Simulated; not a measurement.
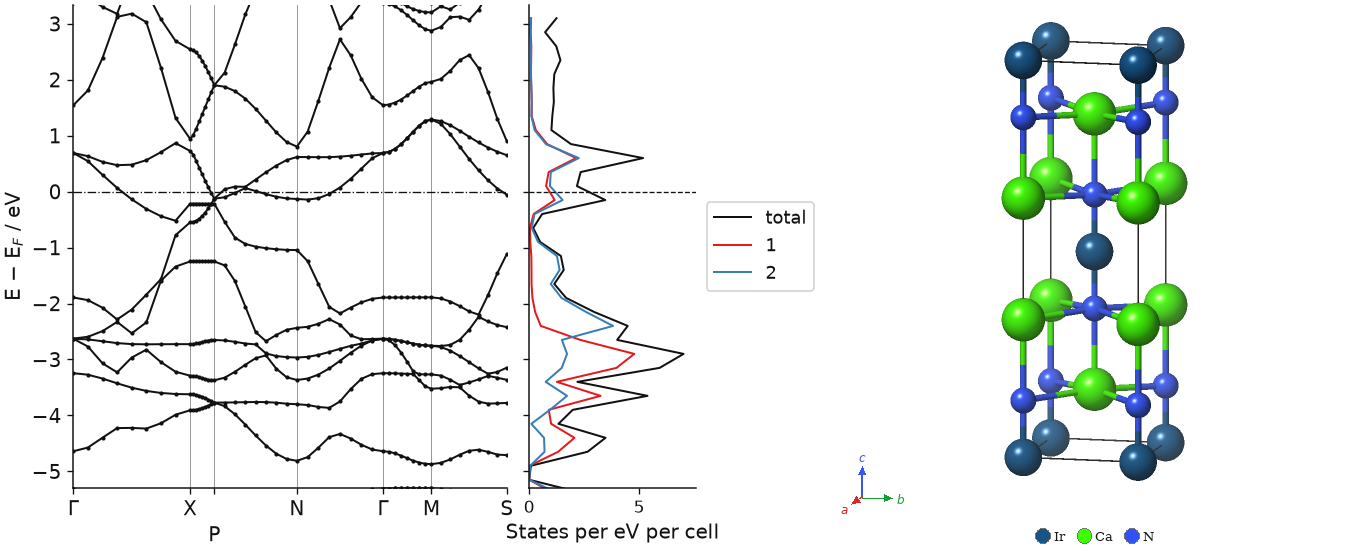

Band structure and density of states, beside the structure. Energies are counted from the Fermi level. The path runs straight from each named point to the next. The partial curves are projected on Löwdin-orthogonalised atomic shells; they sum to less than the total at higher energies, where shells without a projector contribute.

System: Ca₂IrN₂, space group I4/mmm, 5 atoms in the cell, a structure borrowed from another compound.

Level of theory: DFT with r2SCAN, PAW plane waves, no spin polarisation, 10×10×6 k mesh, 500 eV cutoff.

Question: The numbered curves are projections. Which is which? The candidates: Ir, N.

Answer: 1 is N; 2 is Ir.

Question: Metal, semiconductor or insulator?

Answer: A metal: 2 bands cross the Fermi level along this path.

The structure was built from a prototype or by substitution, so it need not be a known phase. The electron count is odd and the run has no spin polarisation, so a magnetic state may lie lower. The atoms aren't at rest in this cell (largest force 2.4 eV/Å), so the relaxed material can differ. Spin-orbit coupling is left out, which matters for Ir.

Timing: the run behind this (5 atoms in its input) took 2.4 min (wall time) on one thread (processor not recorded). The program was a development build.
